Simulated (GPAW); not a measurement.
# Eigenchannels: BN in line between two Pb chains

The transmission of BN in line between two Pb chains is taken apart here into eigenchannels, independent ways through the junction (PBE in GPAW, DZP basis). They are numbered by size at each energy, so that one number can stand for different waves at different energies. Spin–orbit coupling is left out, which changes the bands of Pb strongly. Both spins are treated alike.

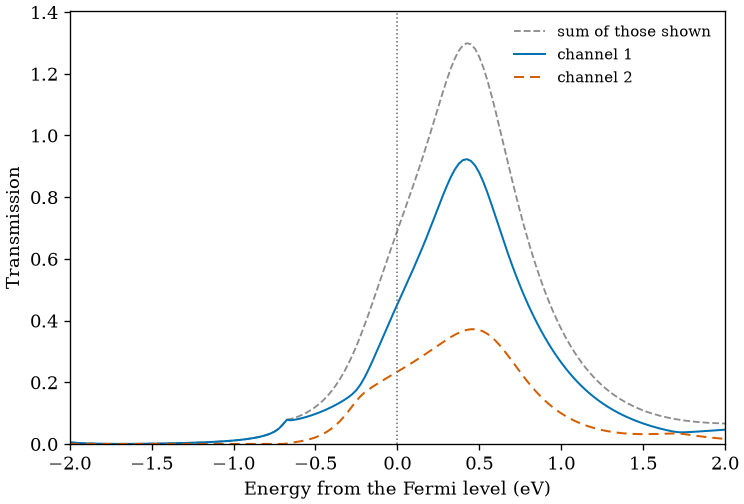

At the Fermi level channel 1, channel 2 and channel 3 pass 0.45, 0.23 and 0.00 of an electron wave for each spin; at low temperature one of them carries about 65 % of the current. In this window channel 2 passes more than a tenth only between −0.30 and 0.97 eV. The leads are straight, evenly spaced chains, which a free chain of such atoms needn't be. Between the leads the chain isn't straight: an atom stands 1.1 Å off the axis.

Values given without a source come from calculations.

Run time: 2.2 min on 1 thread of Arm Neoverse V1, shared host (GPAW, transmission, PBE, LCAO, BPb12N, 14 atoms, k-mesh 1×1×2, basis dzp, transverse mesh 1×1).
